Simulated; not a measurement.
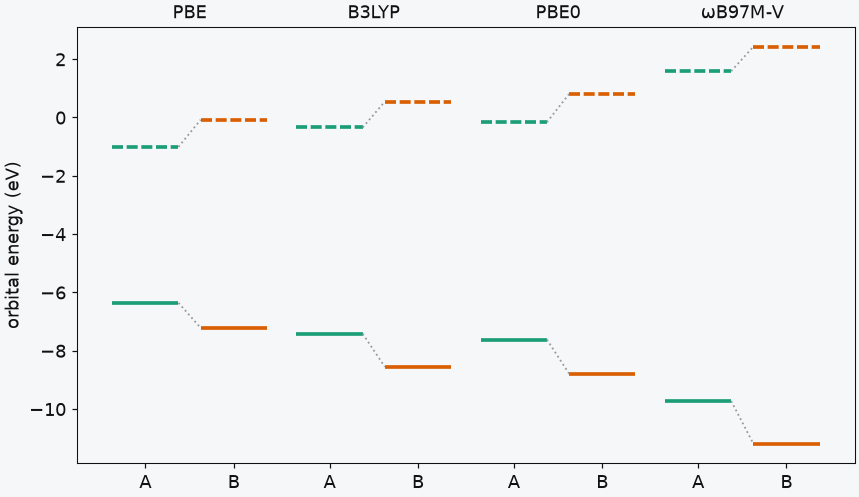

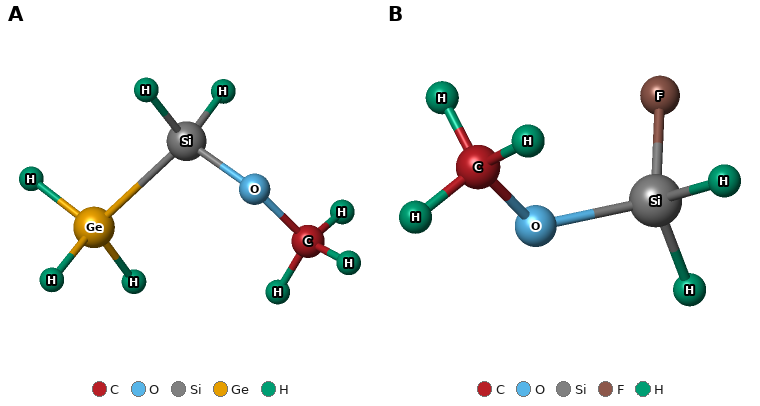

One change: A, CH₈GeOSi (SMILES CO[SiH2][GeH3]), becomes B, CH₅FOSi (SMILES CO[SiH2]F). GeH₃ on Si is replaced by F. HOMO (solid) and LUMO (dashed) computed in def2-TZVPP at PBE0-D4/def2-TZVP geometries, both minima by their frequencies, gas phase. Empty levels above zero depend strongly on the basis.

What does the change do to HOMO and LUMO?

PBE: the HOMO falls by 0.86 eV, the LUMO rises by 0.93 eV, and the separation goes from 5.35 to 7.14 eV. B3LYP: the HOMO falls by 1.13 eV, the LUMO rises by 0.89 eV, and the separation goes from 7.08 to 9.10 eV. PBE0: the HOMO falls by 1.17 eV, the LUMO rises by 0.97 eV, and the separation goes from 7.46 to 9.60 eV. ωB97M-V: the HOMO falls by 1.46 eV, the LUMO rises by 0.84 eV, and the separation goes from 11.32 to 13.61 eV.

Do the functionals agree on the effect?

They agree on the direction for both levels; the HOMO shift lies between −1.46 and −0.86 eV and the LUMO shift between 0.84 and 0.97 eV, while the separations themselves differ by up to 6.5 eV between functionals.

Caveats: one conformer of each flexible molecule.
